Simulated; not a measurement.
# AlF3···CH4: what the fields show

Input file:

```
crystal:
  periodic: [false, false, false]
  atoms:
    - {symbol: Al, position_ang: [-1.075680, -0.021613, -0.791955]}
    - {symbol: C, position_ang: [0.938523, 0.018291, 0.680097]}
    - {symbol: F, position_ang: [-0.135758, -0.103117, -2.131347]}
    - {symbol: F, position_ang: [-1.777987, -1.392814, -0.227267]}
    - {symbol: H, position_ang: [0.386380, 0.953762, 0.507803]}
    - {symbol: F, position_ang: [-1.731688, 1.420747, -0.366050]}
    - {symbol: H, position_ang: [1.785588, -0.035122, 0.002077]}
    - {symbol: H, position_ang: [0.349091, -0.907544, 0.607780]}
    - {symbol: H, position_ang: [1.261628, 0.067410, 1.718863]}
basis:
  gaussian: {orbitals: def2-TZVPP}
hamiltonian: {xc: pbe0, dispersion: d4}
output: {orbitals: {seedname: orbitals}}
```

Launched as:

```sh
dft run in.yaml --threads 4 --pin off --events-out ev --progress --plain --max-ram 9574MiB
```

The product side of a reaction path; geometry: PBE0-D4/def2-TZVP.

Level of theory: RKS PBE0-D4/def2-TZVPP.

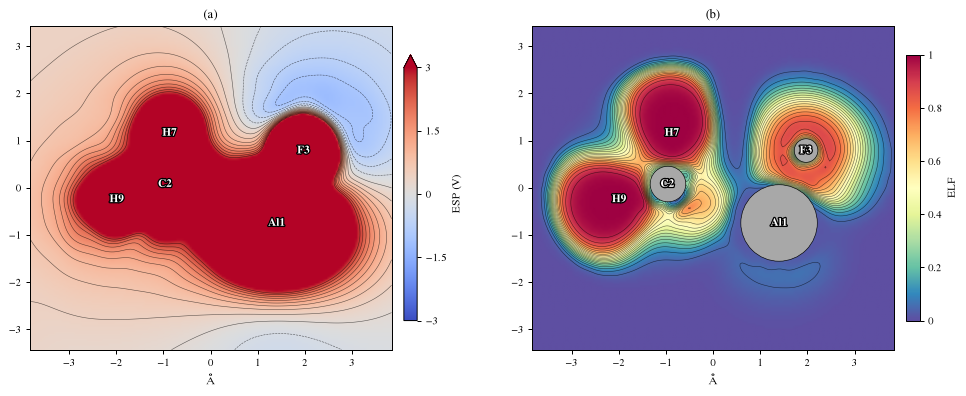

Figure 1. (a) molecular electrostatic potential; (b) ELF on the plane of atoms H7, C2 and H9. Grey discs cover the atomic cores in the ELF map.

Q: What does the map show?

A: Atoms in the plane: Al, C, F and H.
C2···Al1 (2.50 Å): the ELF peaks at about 0.65 in the valence shell of C, 0.7 Å from its nucleus, and is about 0.45 at the midpoint.
Al–F (1.64 Å): the ELF peaks at about 0.85 in the valence shell of F, 0.5 Å from its nucleus, and is about 0.40 at the midpoint.
C–H (1.09 Å): the ELF climbs to about 1 towards the hydrogen, as it does in any bond to H (a covalent bond by its length).
The ELF also peaks beside F3, away from the bonds: lone-pair regions.
Outside the dense part of the complex the potential is most negative (−1.2 V) near F3.

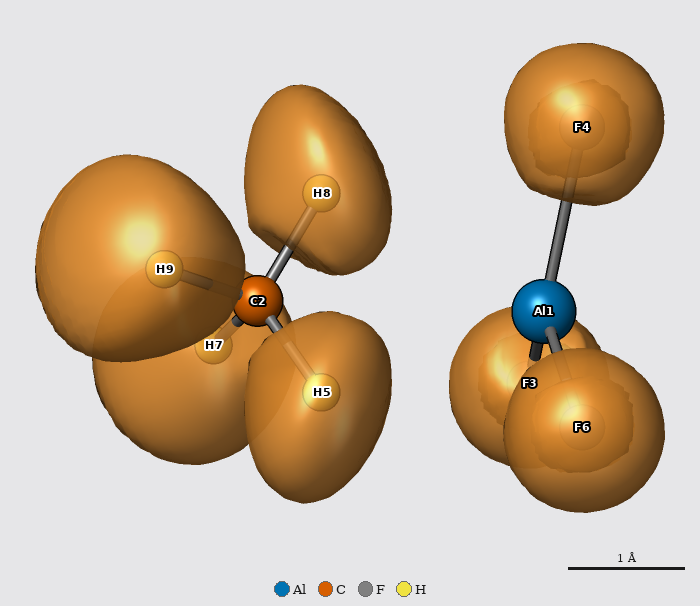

Figure 2. Isosurface of the electron localisation function at 0.8 (orange), seen at a tilt. Core shells and regions of very low density are left out.

Q: Identify the bonds, lone pairs and shells in this picture.

A: The surface consists of four regions around hydrogen nuclei and three regions wrapped around F (the valence shell of each).

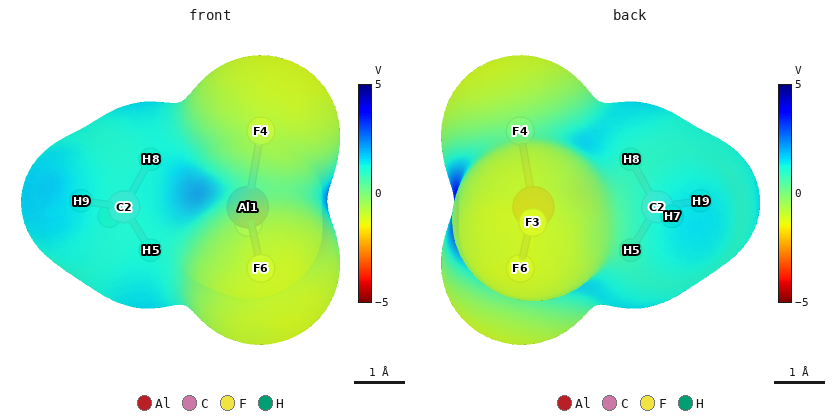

Figure 3. The electrostatic potential painted on the density surface at 0.002 e/bohr³, seen from the front and from behind; the colour scale runs from red (negative) to blue (positive).

Q: Which sites attract a positive test charge, and which a negative one?

A: A positive charge is drawn to the negative regions and a negative charge to the positive ones. The most negative region (about −1.1 V) lies over F3, F4 and F6, the most positive (about +4.2 V) over Al1.

Timing: the PBE0-D4/def2-TZVPP run behind this (9 atoms in its input) took 2.3 s of wall time on 4 threads of Arm Neoverse V1. The host was shared, so the time is rough. The program was a development build.
